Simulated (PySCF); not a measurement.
# [SiH3]− (SMILES [SiH3-]) at 5 levels

Aim: a comparison of 5 runs (BCCD(T)/6-31G, CCSDT(Q)/6-31G, CCSDTQ/6-31G, NEVPT2(2,2)/6-31G, QCISD(T)/6-31G) of [SiH3]−. Input form: a Python script.

The results are computed with PySCF 2.14.0.

6 further runs of the same task are left out: 6 set aside as unsound or not needed.

## (1) The molecule

[SiH3]−: 4 atoms, total charge -1, spin state singlet. SMILES: `[SiH3-]`. Geometry: relaxed at PBE0-D4/def2-TZVPD.

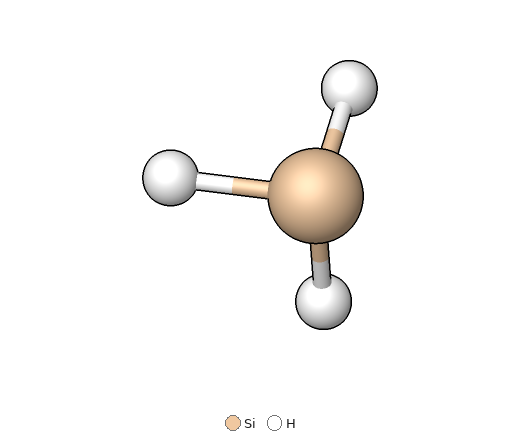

Viewed from a chosen angle; silicon light orange, hydrogen white.

## (2) The energy at BCCD(T)/6-31G (run 1)

The input, input.py:

```python
from pyscf import gto, cc
from pyscf.cc.bccd import bccd_kernel_

mol = gto.M(
    atom='''
Si       0.539700      -0.050700      -0.300900
H        0.426600       0.622300       1.085900
H       -0.298500      -1.283700       0.106800
H       -0.667800       0.712200      -0.891800
''',
    charge=-1,
    max_memory=1860,
    spin=0,
    basis='6-31g',
    verbose=3,
)

myscf = mol.RHF()
myscf.conv_tol = 1e-10
myscf.kernel()
if not myscf.converged:
    myscf = myscf.newton().run(myscf.mo_coeff, myscf.mo_occ)

mycc = cc.CCSD(myscf, frozen=5).run()
mycc = bccd_kernel_(mycc, diis=True)
e_t = mycc.ccsd_t()
e_final = mycc.e_tot + e_t
print(f'total energy: {e_final:.8f} hartree')
```

Launch:

```console
$ OMP_NUM_THREADS=1 python input.py
```

Output:

```text
converged SCF energy = -290.573545676436
E(CCSD) = -290.6534638815413  E_corr = -0.07991820510546961
BCCD loop starts.

[... 19 lines left out ...]
CCSD converged
[... 22 lines left out ...]
CCSD converged
[... 3 lines left out ...]
******** <class 'pyscf.cc.ccsd.CCSD'> ********
CC2 = 0
CCSD nocc = 4, nmo = 14
frozen orbitals 5
max_cycle = 50
direct = 0
conv_tol = 1e-07
conv_tol_normt = 1e-05
diis_space = 6
diis_start_cycle = 0
diis_start_energy_diff = 1e+09
Init E_corr(CCSD) = -0.0807499367601583
cycle = 1  E_corr(CCSD) = -0.080752675544475  dE = -2.73878432e-06  norm(t1,t2) = 0.000196694
cycle = 2  E_corr(CCSD) = -0.0807523985675316  dE = 2.76976943e-07  norm(t1,t2) = 2.72741e-05
cycle = 3  E_corr(CCSD) = -0.080752157844817  dE = 2.40722715e-07  norm(t1,t2) = 7.34813e-06
cycle = 4  E_corr(CCSD) = -0.080752000036442  dE = 1.57808375e-07  norm(t1,t2) = 1.66783e-06
cycle = 5  E_corr(CCSD) = -0.0807519471655024  dE = 5.28709396e-08  norm(t1,t2) = 3.7179e-07
CCSD converged
E(CCSD) = -290.6534433092793  E_corr = -0.08075194716550241
BCC iter:    2  E:    -290.653443309279  dE:    4.508e-07  |t1|:    6.869e-06
CCSD(T) correction = -0.00091126420582886
total energy: -290.65435457 hartree
```

It took 1.1 s on 1 thread of Arm Neoverse V1, shared host; peak memory 0.12 GiB.

## (3) The energy at CCSDT(Q)/6-31G (run 2)

The input, run.py:

```python
# [SiH3-]
from pyscf import gto, cc

mol = gto.Mole()
mol.atom = '''
Si   0.539700  -0.050700  -0.300900
H    0.426600   0.622300   1.085900
H   -0.298500  -1.283700   0.106800
H   -0.667800   0.712200  -0.891800
'''
mol.verbose = 3
mol.basis = '6-31g'
mol.spin = 0
mol.max_memory = 1860
mol.charge = -1
mol.build()

hf = mol.RHF()
hf.conv_tol = 1e-10
hf.kernel()
if not hf.converged:
    hf = hf.newton().run(hf.mo_coeff, hf.mo_occ)

mycc = cc.CCSDT(hf, frozen=5)
mycc.kernel()
e_bracket, e_q = mycc.ccsdt_q()
e_final = mycc.e_tot + e_q
print('E(%s) = %.9f' % ('CCSDT(Q)', e_final))
```

Launch:

```console
$ OMP_NUM_THREADS=1 python run.py
```

Output:

```text
converged SCF energy = -290.573545676436
_make_eris_incore_RCCSDT

WARN: A large `blksize` is being used, which may cause large memory consumption
      for storing contraction intermediates. If memory is sufficient, consider using
      `pyscf.cc.rccsdt_highm.RCCSDT` instead.

WARN: A large `blksize_oovv` is being used, which may cause large memory consumption
      for storing contraction intermediates. If memory is sufficient, consider using
      `pyscf.cc.rccsdt_highm.RCCSDT` instead.

WARN: A large `blksize_oooo` is being used, which may cause large memory consumption
      for storing contraction intermediates. If memory is sufficient, consider using
      `pyscf.cc.rccsdt_highm.RCCSDT` instead.

RCCSDT converged
E(RCCSDT) = -290.6546500673118   E_corr = -0.08110439087590147
E_corr(same-spin) = -0.0054550141321215
E_corr(oppo-spin) = -0.07564937674378
_make_eris_incore_RCCSDT
E(CCSDT(Q)) = -290.654691880
```

Wall time 1.2 s (1 thread of Arm Neoverse V1, shared host); peak memory 0.12 GiB.

Runs 3 to 4 aren't shown in full; the table further down has their settings and results.

## (4) The energy at QCISD(T)/6-31G (run 5)

The input, job.py:

```python
# [SiH3-]
from pyscf import gto, scf, cc

system = gto.M(
    atom='Si 0.539700 -0.050700 -0.300900; H 0.426600 0.622300 1.085900; H -0.298500 -1.283700 0.106800; H -0.667800 0.712200 -0.891800',
    spin=0,
    charge=-1,
    verbose=4,
    max_memory=1860,
    basis='6-31g',
)

calc0 = scf.RHF(system)
calc0.conv_tol = 1e-10
calc0.kernel()
if not calc0.converged:
    calc0 = calc0.newton().run(calc0.mo_coeff, calc0.mo_occ)

mycc = cc.QCISD(calc0, frozen=5)
mycc.kernel()
e_t = mycc.qcisd_t()
e_tot = mycc.e_tot + e_t
print(f'total energy: {e_tot:.8f} hartree')
```

Launch:

```console
$ OMP_NUM_THREADS=1 python job.py
```

Output:

```text
PySCF version 2.14.0

[... 54 lines left out ...]
converged SCF energy = -290.573545676436
[... 11 lines left out ...]
Init t2, MP2 energy = -290.632011020662  E_corr(MP2) -0.0584653442259848
[... 10 lines left out ...]
QCISD converged
[... 2 lines left out ...]
total energy: -290.65436184 hartree
```

Wall time 0.77 s (1 thread of Arm Neoverse V1, shared host); peak memory 0.1 GiB.

## (5) All runs side by side

```tsv
run	level	frozen core orbitals	active selection	energy (Eh)	correlation energy (mEh)	wall time
1	BCCD(T)/6-31G	5	–	-290.654355	-80.8	1.1 s
2	CCSDT(Q)/6-31G	5	–	-290.654692	-81.1	1.2 s
3	CCSDTQ/6-31G	5	–	-290.654702	-81.2	39 s
4	NEVPT2(2,2)/6-31G	–	mp2 natural orbitals	-290.638623	–	1.1 s
5	QCISD(T)/6-31G	5	–	-290.654362	-80.8	0.77 s
```

## (6) Summary of results

| quantity | value |
| --- | --- |
| run 5: total energy | -290.65436 Eh |
| run 5: HOMO energy (Hartree–Fock orbitals) | -1.58 eV |
| run 5: LUMO energy (Hartree–Fock orbitals) | 10.05 eV |
| run 5: HOMO–LUMO gap (to an unbound level, set by the basis) | 11.63 eV |
| run 5: correlation energy (5 core orbitals frozen) | -80.8 mEh |
| run 5: (T) correction | -0.87 mEh |
| run 5: T1 diagnostic | 0.010 |

All runs together took 43 s, the longest 39 s.
